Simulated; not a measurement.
# I(V) of Re(0001) + 4 layers Os(0001) / 4.0 Å vacuum / Re(0001)

Aim: the current through Re(0001) + 4 layers Os(0001) / 4.0 Å vacuum / Re(0001) against voltage, with the density solved under bias.

Calculated with an electronic-structure code; plane-wave DFT, PBE, PAW files; density and current solved under bias between two reservoirs (Landauer), atoms on ideal sites; PAW set soft_1.

## (1) The structure

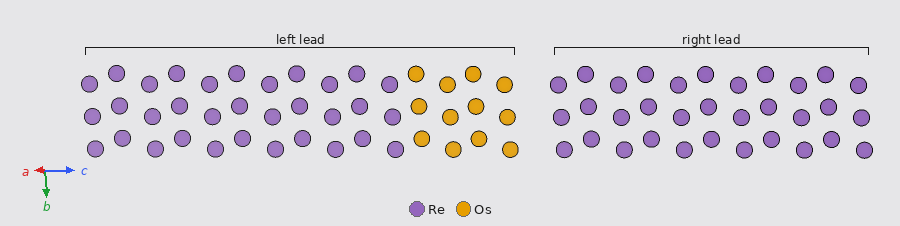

The cell as given, from the side, with the c axis across the page (rhenium purple, osmium orange). 1×3×1 cells are drawn.

The cell holds 26 atoms: 22 Re and 4 Os. Cell: a = 2.761 Å, b = 2.761 Å, c = 71.111 Å, α = 90.0°, β = 90.0°, γ = 120.0°. It derives from Re and Os. Regions: left lead, 15 atoms (11 Re and 4 Os); right lead, 11 atoms (11 Re). Vacuum lies along c.

## (2) The bias sweep

The density is solved on a 8×8 mesh with one point along the slab's normal, since vacuum closes the cell; the transmission takes a finer 18×18 mesh, because tunnelling weighs small parts of the zone. The current is taken at 300 K, and the energy step of 0.036 eV resolves that Fermi function; the density is filled with the wider smearing of 0.1 eV, which the coarser mesh needs. The outer part of each lead acts as a reservoir. Both signs of the bias are run because the two electrodes differ.

Contents of input.yaml:

```yaml
crystal:
  lattice:
    - [2.7608, 0.0, 0.0]
    - [-1.3804, 2.3909229348, 0.0]
    - [0.0, 0.0, 71.1105150146]
  atoms:
    - { symbol: Re, position: [0.3333333333, 0.6666666667, 0.0984383252] }
    - { symbol: Re, position: [0.6666666667, 0.3333333333, 0.1297853067] }
    - { symbol: Re, position: [0.3333333333, 0.6666666667, 0.1611322882] }
    - { symbol: Re, position: [0.6666666667, 0.3333333333, 0.1924792697] }
    - { symbol: Re, position: [0.3333333333, 0.6666666667, 0.2238262512] }
    - { symbol: Re, position: [0.6666666667, 0.3333333333, 0.2551732328] }
    - { symbol: Re, position: [0.3333333333, 0.6666666667, 0.2865202143] }
    - { symbol: Re, position: [0.6666666667, 0.3333333333, 0.3178671958] }
    - { symbol: Re, position: [0.3333333333, 0.6666666667, 0.3492141773] }
    - { symbol: Re, position: [0.6666666667, 0.3333333333, 0.3805611588] }
    - { symbol: Re, position: [0.3333333333, 0.6666666667, 0.4119081404] }
    - { symbol: Os, position: [0.6666666667, 0.3333333333, 0.4424758821] }
    - { symbol: Os, position: [0.3333333333, 0.6666666667, 0.4722643841] }
    - { symbol: Os, position: [0.6666666667, 0.3333333333, 0.5020528861] }
    - { symbol: Os, position: [0.3333333333, 0.6666666667, 0.5318413881] }
    - { symbol: Re, position: [0.3333333333, 0.6666666667, 0.5880918596] }
    - { symbol: Re, position: [0.6666666667, 0.3333333333, 0.6194388412] }
    - { symbol: Re, position: [0.3333333333, 0.6666666667, 0.6507858227] }
    - { symbol: Re, position: [0.6666666667, 0.3333333333, 0.6821328042] }
    - { symbol: Re, position: [0.3333333333, 0.6666666667, 0.7134797857] }
    - { symbol: Re, position: [0.6666666667, 0.3333333333, 0.7448267672] }
    - { symbol: Re, position: [0.3333333333, 0.6666666667, 0.7761737488] }
    - { symbol: Re, position: [0.6666666667, 0.3333333333, 0.8075207303] }
    - { symbol: Re, position: [0.3333333333, 0.6666666667, 0.8388677118] }
    - { symbol: Re, position: [0.6666666667, 0.3333333333, 0.8702146933] }
    - { symbol: Re, position: [0.3333333333, 0.6666666667, 0.9015616748] }
kpoints:
  mp_grid: { grid: [8, 8, 1] }
hamiltonian:
  xc: pbe
  pseudopotentials: { kind: paw, paw: { folder: soft_1 } }
scf:
  occupations: { method: fermi_dirac, width: 0.1 }
  max_iter: 80
output:
  current_voltage:
    leads: [[4, 6], [19, 21]]
    bias: [0.5, -0.5, 1.0, -1.0]
    kmesh: [18, 18]
    de: 0.036
    electrode_ends: [14, 15]
  write_potential: true
  write_density: true
  volumetric_format: npy
  elf: true
```

Started as:

```bash
> dft run input.yaml --threads 4 --pin off --max-ram 15360MiB --backend cpu --events-out ev --progress --plain --runs-dir out
```

Numbers of over 12 decimals in the logs are rounded to 6 here.

What it wrote:

```text
Engine: dft, aarch64-unknown-linux-gnu
Pseudopotentials: kind: paw
Pseudopotential: Re, paw, valence charge 15, recommended cutoff 420 eV (normal), soft_1/Re.paw
Pseudopotential: Os, paw, valence charge 16, recommended cutoff 420 eV (normal), soft_1/Os.paw
Functional definition: PBE
  parameter kappa = 0.804
  parameter beta = 0.066725
  exchange = pbe_x(kappa = kappa, mu = beta*pi^2/3)
  correlation = pbe_c(beta = beta)
Crystal: 26 atoms, lattice volume = 469.391 Å³
Basis set: ecut = 420 eV, 9183 PW (Γ)
Bands: 237, of which v1, the nominal top of the filled ones, is band 197 counted from 1 (196 counted from 0)
Symmetry: 6 space group operations
Space group: P3m1 (ITA 156), of the structure as read, at distance tolerance 7.8e-5 Å
k-points: 10 of 64 (time reversal used)
Non-local potential: Re, projectors of the file, l = 0: 3, l = 1: 2, l = 2: 2, l = 3: 1
Non-local potential: Os, projectors of the file, l = 0: 3, l = 1: 2, l = 2: 2, l = 3: 1
PAW form: soft (Blöchl's): semilocal exchange-correlation on the pseudo side does not see the compensation charge
PAW one-centre angular grid: Re, 590 points (default); XC on 64 Gauss nodes
PAW one-centre angular grid: Os, 590 points (default); XC on 64 Gauss nodes
Initial density: superposition of atomic densities (neutral atoms: chi_scale 0, normalization atom)
Initial wavefunctions: pseudopotential atomic-orbital guess
Functional: x = pbe(κ = 0.804, μ = 0.219515), c = pbe(β = 0.066725)
SCF iter   1: F=—  HF=-284671.859196 eV  |F-HF|=—  |Δ(HF+E_count)|=         —  Δρ=6.14e-2  dr2=4.21e2  ethr=3.10e-3  ⟨swp⟩=7.2  Hψ=8976  notcnv=0  defer=8
preconditioner: auto → LDOS  [metal: Δε(μ)=0.014 eV  Ē_g=5.758 eV  σ=0.100 eV  W_gap=0.04  n_scr=100 (ndim 8)  ℏωp=23.4 eV  f_vac=0.154  D(μ)=15.88/eV (n_scr^D=56)  β→1.0]
SCF iter   2: F=—  HF=-284667.733846 eV  |F-HF|=—  |Δ(HF+E_count)|=    4.13e0  Δρ=4.19e-2  dr2=1.26e2  ethr=3.10e-3  ⟨swp⟩=3.4  Hψ=5827  notcnv=0  defer=78
SCF iter   3: F=—  HF=-284664.153436 eV  |F-HF|=—  |Δ(HF+E_count)|=    3.58e0  Δρ=8.40e-3  dr2=3.83e0  ethr=3.10e-3  ⟨swp⟩=3.0  Hψ=5234  notcnv=0  defer=77
SCF iter   4: F=—  HF=-284664.011311 eV  |F-HF|=—  |Δ(HF+E_count)|=   1.42e-1  Δρ=2.75e-3  dr2=7.50e-1  ethr=9.73e-4  ⟨swp⟩=2.2  Hψ=3884  notcnv=0  defer=78
SCF iter   5: F=—  HF=-284663.998164 eV  |F-HF|=—  |Δ(HF+E_count)|=   1.31e-2  Δρ=1.10e-3  dr2=1.57e-1  ethr=1.90e-4  ⟨swp⟩=2.2  Hψ=3080  notcnv=0  defer=78
SCF iter   6: F=—  HF=-284663.997837 eV  |F-HF|=—  |Δ(HF+E_count)|=   3.26e-4  Δρ=4.92e-4  dr2=4.98e-3  ethr=4.00e-5  ⟨swp⟩=2.2  Hψ=2881  notcnv=0  defer=78
SCF iter   7: F=—  HF=-284663.997426 eV  |F-HF|=—  |Δ(HF+E_count)|=   4.12e-4  Δρ=1.63e-4  dr2=3.26e-4  ethr=1.26e-6  ⟨swp⟩=2.8  Hψ=4397  notcnv=0  defer=78
SCF iter   8: F=—  HF=-284663.997436 eV  |F-HF|=—  |Δ(HF+E_count)|=   9.91e-6  Δρ=8.35e-5  dr2=9.55e-5  ethr=8.27e-8  ⟨swp⟩=2.5  Hψ=3702  notcnv=0  defer=78
SCF iter   9: F=—  HF=-284663.998042 eV  |F-HF|=—  |Δ(HF+E_count)|=   6.07e-4  Δρ=3.43e-5  dr2=2.25e-5  ethr=2.42e-8  ⟨swp⟩=2.2  Hψ=3404  notcnv=0  defer=77
SCF iter  10: F=—  HF=-284663.998044 eV  |F-HF|=—  |Δ(HF+E_count)|=   1.49e-6  Δρ=1.10e-5  dr2=2.98e-6  ethr=5.70e-9  ⟨swp⟩=2.8  Hψ=3500  notcnv=0  defer=77
SCF iter  11: F=—  HF=-284663.998044 eV  |F-HF|=—  |Δ(HF+E_count)|=   6.25e-8  Δρ=3.75e-6  dr2=2.03e-7  ethr=7.56e-10  ⟨swp⟩=2.9  Hψ=3921  notcnv=0  defer=77
SCF iter  12: F=-284663.998044 eV  HF=-284663.998044 eV  |F-HF|=3.31e-8  |Δ(HF+E_count)|=   6.93e-9  Δρ=1.50e-6  dr2=4.45e-8  ethr=2.54e-11  ⟨swp⟩=10.4  Hψ=6566  notcnv=0
SCF 1 converged in 12 iterations: F = -284663.998044 eV  dr2 = 4.45e-8
[...]
bias +0 V, iteration  1: dr2 2.67e-1 eV, mean Fermi level 18.7880 eV
bias +0 V, iteration  2: dr2 1.83e-3 eV, mean Fermi level 18.7877 eV
bias +0 V, iteration  3: dr2 9.58e-4 eV, mean Fermi level 18.7887 eV
bias +0 V, iteration  4: dr2 5.05e-5 eV, mean Fermi level 18.7889 eV
bias +0 V, iteration  5: dr2 4.02e-6 eV, mean Fermi level 18.7892 eV
bias +0 V, iteration  6: dr2 1.52e-7 eV, mean Fermi level 18.7893 eV
bias +0 V, iteration  7: dr2 1.66e-8 eV, mean Fermi level 18.7893 eV
bias +0.5 V, iteration  1: dr2 6.79e2 eV, mean Fermi level 18.7822 eV
bias +0.5 V, iteration  2: dr2 1.12e2 eV, mean Fermi level 18.7659 eV
bias +0.5 V, iteration  3: dr2 6.78e-1 eV, mean Fermi level 18.7652 eV
bias +0.5 V, iteration  4: dr2 1.52e-2 eV, mean Fermi level 18.7643 eV
bias +0.5 V, iteration  5: dr2 1.15e-3 eV, mean Fermi level 18.7645 eV
bias +0.5 V, iteration  6: dr2 1.42e-4 eV, mean Fermi level 18.7642 eV
bias +0.5 V, iteration  7: dr2 1.66e-5 eV, mean Fermi level 18.7642 eV
[...]
bias -1 V, iteration  5: dr2 6.61e-5 eV, mean Fermi level 18.8433 eV
bias -1 V, iteration  6: dr2 7.99e-6 eV, mean Fermi level 18.8434 eV
bias -1 V, iteration  7: dr2 1.86e-6 eV, mean Fermi level 18.8434 eV
bias -1 V, iteration  8: dr2 3.86e-7 eV, mean Fermi level 18.8433 eV
bias -1 V, iteration  9: dr2 2.57e-8 eV, mean Fermi level 18.8433 eV
transmission: 208 of 2072 steps passed
transmission: 415 of 2072 steps passed
[...]
transmission: 2146 of 2146 steps passed
WARN: The output density's exchange-correlation potential varies sharply where the density is thin. Do not read a vacuum level from v_tot or v_xc, or from such a field of the output density. On a cell that repeats whose density bears no net charge and no dipole along the vacuum's axis use v_es (v_loc + v_h of the components); under efield.dipole_correction with no amplitude use v_es + v_field, which holds any externa [...]
SCF converged after 12 iterations
Free energy (F): -284663.998044 eV
Harris-Foulkes:  -284663.998044 eV  (|F-HF|=3.31e-8)
Internal energy: -284663.224763 eV  (E = F + TS)
E sigma→0 (E₀):  -284663.611403 eV
Entropy (-TS):   -0.773281 eV (-29.742 meV/atom)
Fermi energy:    18.781748 eV
--- Per-component energies (eV) ---
  E_band       = -4006.471278
  E_kinetic    = 13461.208629
  E_local      = -685504.398233  (includes V_loc(G=0)·N_el)
  E_nonlocal   = 2550.175447
  E_hartree    = 338589.216982
  E_xc         = -8773.935090
  E_vxc        = -7359.165701  (∫ρ·V_xc dr)
  E_paw        = -227689.679167  (= ΣΔE_a)
  E_vpaw       = -4332.760105  (= ΣTr[D̂ρ^β])
  E_aug_tail   = 0.002911  (compensation charges beyond the density's cutoff)
  E_ewald      = 282704.183759
  E_smearing   = -0.773281  (= −TS)
  E_closure    = 0.000000  (closes the sum)
  Σ components = -284663.998044   (vs F -284663.998044, Δ=0.00e0)
--- Band table (eV; the first three rows and the last of 10) ---
  k-point 0: bands = [... 193 lower, 17.7063, 17.7625, 17.7625, 17.8536, 17.8536, 17.8583, 17.8583, 17.9050, ... 36 higher]
  k-point 1: bands = [... 193 lower, 17.8133, 17.8294, 17.8454, 17.9041, 17.9534, 17.9771, 18.0003, 18.0058, ... 36 higher]
  k-point 2: bands = [... 193 lower, 18.1903, 18.3022, 18.3511, 18.3900, 18.5130, 18.6682, 18.7623, 18.8694, ... 36 higher]
  k-point 9: bands = [... 193 lower, 18.7321, 18.7929, 18.9345, 19.0028, 19.3076, 19.3456, 19.6311, 19.8224, ... 36 higher]
--- Current–voltage curve ---
  leads      : [4, 6] from 7.00 to 29.29 and [19, 21] from 41.82 to 64.11 Å, reservoirs outside 21.19 and 49.93
  electrodes : end at 37.82 and 41.82 Å
  density    : 349 bands, filled at a thermal energy of 1.000e-1 eV; current at 300 K
  bias (V)   current (A)   every other point   every other energy   edges, levels   drop (V)   electrons moved   misfit (meV)   iterations
        +0      0.0000e0            0.0000e0             0.0000e0        0.0000e0     +0.000            0.00e0           85.9   7
      +0.5     5.7110e-6           3.7595e-6            5.7013e-6       2.0611e-8     +0.453           3.06e-3           46.5   9
      -0.5    -3.7739e-6          -2.4311e-6           -3.8049e-6       1.2244e-7     -0.467          -6.41e-3          104.7   8
        +1     1.1194e-5           7.5934e-6            1.1177e-5       5.3271e-8     +0.905           2.16e-3           62.0   10
        -1    -8.7210e-6          -7.3895e-6           -8.7716e-6       4.2330e-7     -0.922          -1.19e-2          129.3   9
  At 0 V the conductance is 9.5506e-6 S, 1.4469e14 S/m².
```

Run time: 25 min. Hardware: 4 threads of Arm Neoverse V1, shared host; peak memory 4.3 GiB.

This step gave:

```yaml
free_energy: -284663.9980 eV
energy_at_zero_smearing: -284663.6114 eV
fermi_energy: 18.78 eV
conductance_at_0_v: 1.45e14 S/m²
conductance_at_0_v_per_cell: 0.1233 G₀
current_at_0p5_v: 5.71e-6 A
voltage_drop_at_0p5_v: 0.4532 V
current_at_minus_0p5_v: -3.77e-6 A
voltage_drop_at_minus_0p5_v: -0.4674 V
current_at_1_v: 1.12e-5 A
voltage_drop_at_1_v: 0.9054 V
current_at_minus_1_v: -8.72e-6 A
voltage_drop_at_minus_1_v: -0.9224 V
cell_area: 6.601 Å²
i_v_at_the_lowest_positive_bias_per_cell: 0.1474 G₀
```

Cell area 6.601 Å². The current through one cell, I by bias:

```
bias (V)  current through one cell, I (μA)
  -1.000                             -8.72
  -0.500                             -3.77
   0.000                                 0
   0.500                              5.71
   1.000                              11.2
```

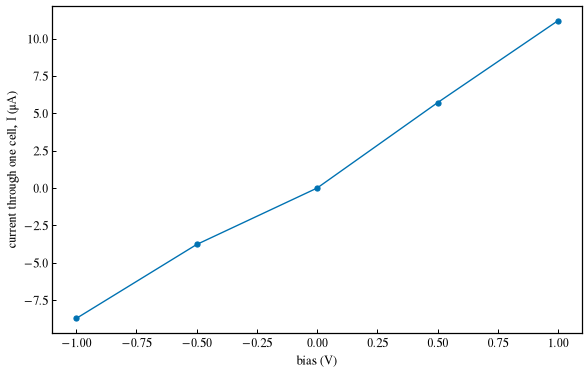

Current through one cell, I against bias.

Curves for up to five of the biases; the window between the two Fermi levels is ±V/2. The transmission per spin, zone mean by energy, zero at the mean Fermi level; read off at these points:

| energy (eV) | 0 V | 0.5 V | -0.5 V | 1 V | -1 V |
| --- | --- | --- | --- | --- | --- |
| -0.60 | - | - | - | 0.107 | 0.127 |
| -0.50 | - | 0.128 | 0.155 | 0.0989 | 0.0845 |
| -0.40 | - | 0.117 | 0.0996 | 0.0934 | 0.109 |
| -0.20 | 0.112 | 0.140 | 0.112 | 0.121 | 0.135 |
| -0.14 | 0.120 | 0.176 | 0.0852 | 0.154 | 0.126 |
| -0.07 | 0.132 | 0.158 | 0.105 | 0.175 | 0.111 |
| 0.00 | 0.112 | 0.141 | 0.0617 | 0.197 | 0.116 |
| 0.04 | 0.122 | 0.154 | 0.124 | 0.197 | 0.0718 |
| 0.07 | 0.166 | 0.153 | 0.105 | 0.165 | 0.0729 |
| 0.20 | 0.147 | 0.136 | 0.102 | 0.113 | 0.0829 |
| 0.40 | - | 0.186 | 0.164 | 0.147 | 0.128 |
| 0.47 | - | 0.225 | 0.209 | 0.178 | 0.147 |
| 0.50 | - | 0.205 | 0.233 | 0.149 | 0.183 |
| 0.60 | - | - | - | 0.187 | 0.193 |
| 0.76 | - | - | - | 0.283 | 0.198 |

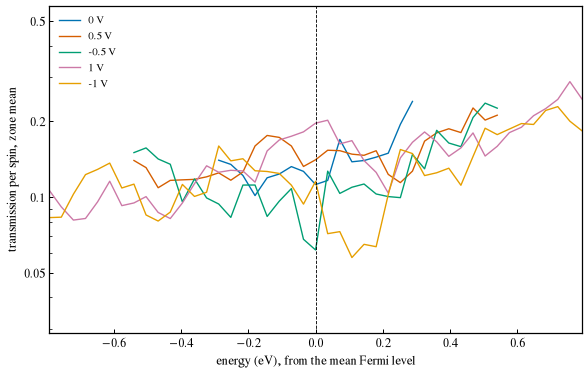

Transmission per spin, zone mean, plotted against energy.

The open channels of the leads at 0 V, zone mean by energy, zero at the Fermi level:

```
energy (eV)  channels left  channels right
     -0.288           1.42            1.42
     -0.252           1.33            1.36
     -0.216           1.46            1.46
     -0.180           1.41            1.45
     -0.144           1.41            1.41
     -0.108           1.30            1.25
     -0.072           1.34            1.32
     -0.036           1.30            1.28
      0.000           1.28            1.28
      0.036           1.33            1.33
      0.072           1.39            1.35
      0.108           1.30            1.30
      0.144           1.30            1.30
      0.180           1.30            1.31
      0.216           1.34            1.36
      0.252           1.38            1.32
      0.288           1.38            1.38
```

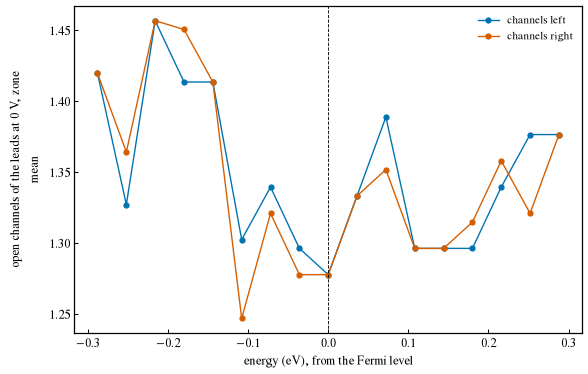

Open channels of the leads at 0 V, zone mean against energy.

The Hartree potential energy less that at 0 V, planar mean by z:

```
z (Å)  0.5 V (eV)  -0.5 V (eV)  1 V (eV)  -1 V (eV)
    0     -0.0263       0.0258   -0.0486     0.0522
   10       0.225       -0.223     0.455     -0.446
   20       0.207       -0.214     0.420     -0.426
   30       0.181       -0.188     0.345     -0.381
   40      0.0362     -0.00250    0.0305     0.0706
   50      -0.254        0.257    -0.502      0.505
   60      -0.274        0.276    -0.542      0.553
   70     -0.0803       0.0801    -0.157      0.161
```

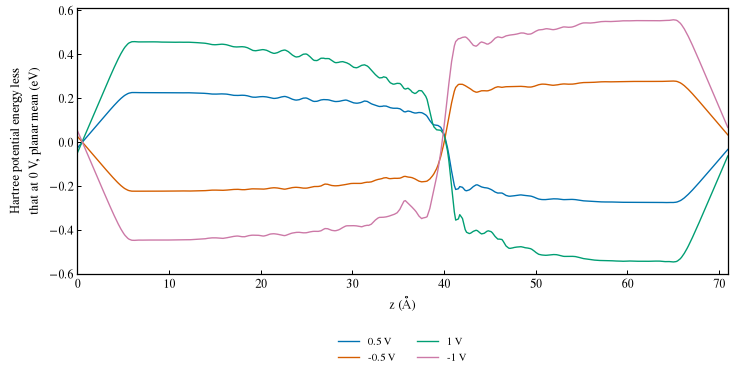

Hartree potential energy less that at 0 V, planar mean against z.

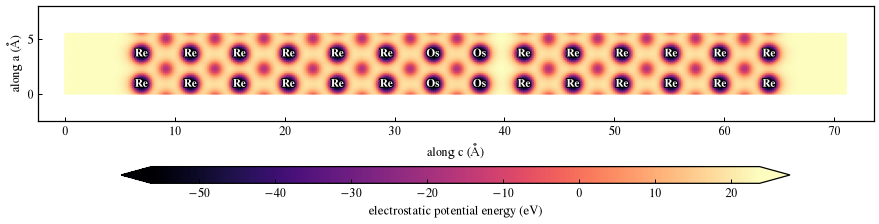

Electrostatic potential energy in the ca plane at fractional y = 0.667, with atoms of Re and Os within 0.2 Å of it. With pseudopotentials it is smooth inside the atoms' cores, unlike the true potential.

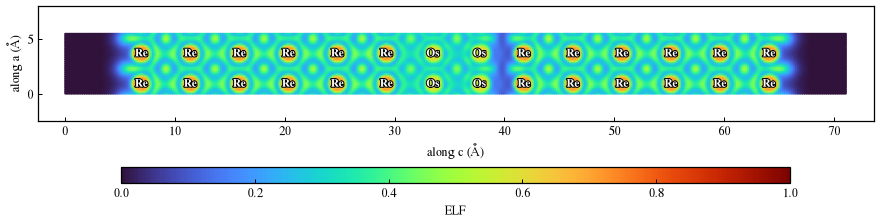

ELF in the ca plane at fractional y = 0.667, with atoms of Re and Os within 0.2 Å of it. It is the smooth field of the valence electrons, not physical close to the nuclei.

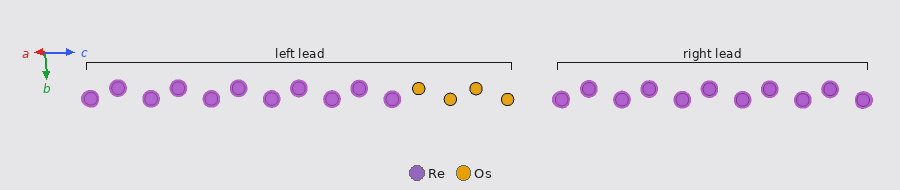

Surface of ELF = 0.66.

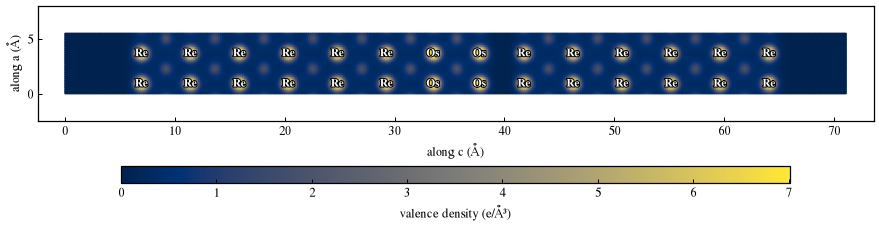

Valence density in the ca plane at fractional y = 0.667, with atoms of Re and Os within 0.2 Å of it. It is the smooth field of the valence electrons, not physical close to the nuclei.

The biased cycles converged, and the potential of a lead differs from one period to the next by at most 129 meV, more than the few hundredths of an eV wanted.

By hand: at 1 V the transmission averages 0.145 per spin between −V/2 and V/2, so I ≈ G0 T V = 7.748×10⁻⁵ S × 0.145 × 1 V = 1.1e-5 A, against 1.1e-5 A from the program's sum.

## (3) Differences of the sweep

This step: plane-wave DFT, PBE, PAW files; density and current solved under bias between two reservoirs (Landauer), differences of the sweep; PAW set soft_1.

dI/dV by differences against bias:

| bias (V) | dI/dV by differences (G0 a cell) |
| --- | --- |
| -0.750 | 0.128 |
| -0.250 | 0.0974 |
| 0.250 | 0.147 |
| 0.750 | 0.142 |

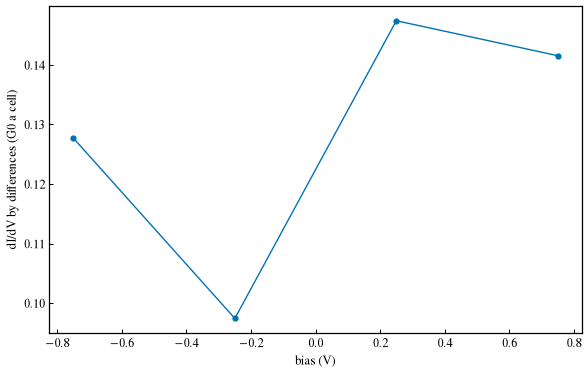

dI/dV by differences against bias.

Rectification, by row:

```
|V| (V)  I(+V) / |I(-V)|
    0.5            1.513
      1            1.284
```

## (4) Results

```json
{"conductance at 0 V": "1.4e14 S/m²", "current density at -1 V": "-1.32e14 A/m²", "current density at -0.5 V": "-5.72e13 A/m²", "current density at 0.5 V": "8.65e13 A/m²", "current density at 1 V": "1.70e14 A/m²", "voltage drop at 1 V": "0.905 V"}
```

What this shows: The junction passes 1.7e14 A/m² at 1 V and has a conductance of 1.4e14 S/m² at 0 V. With 0.12 G0 per surface cell the junction lies between tunnelling and contact. 90.5 % of the bias falls between the cuts in the two leads at 1 V, the rest at the reservoirs. From 0.5 to 1 V in size, I/V changes by a factor of 0.98 on the positive branch (near linear) and 1.2 on the negative one (superlinear). The leads' potential fails to repeat by up to 129 meV, more than the few hundredths of an eV wanted. On every other k-point the current differs by up to 36 % (at -0.5 V), so the mesh isn't converged. Spin-orbit coupling is left out, which matters for Os and Re. Os(0001) is stretched by 0.98 % in plane to fit Re(0001), at its own atomic volume. 1 further run is left out: refused by the program, or repeats without effect or without named leads.

[Logs are printed without paths, hosts, clocks, repeated set-up lines and the standing remarks that a program may print on its own settings, such as how far it seeks lower states.]

[Hosts, paths, dates, database ids (printed as entryN), source tags and the programs' standing remarks are cut or masked in the printed files.]
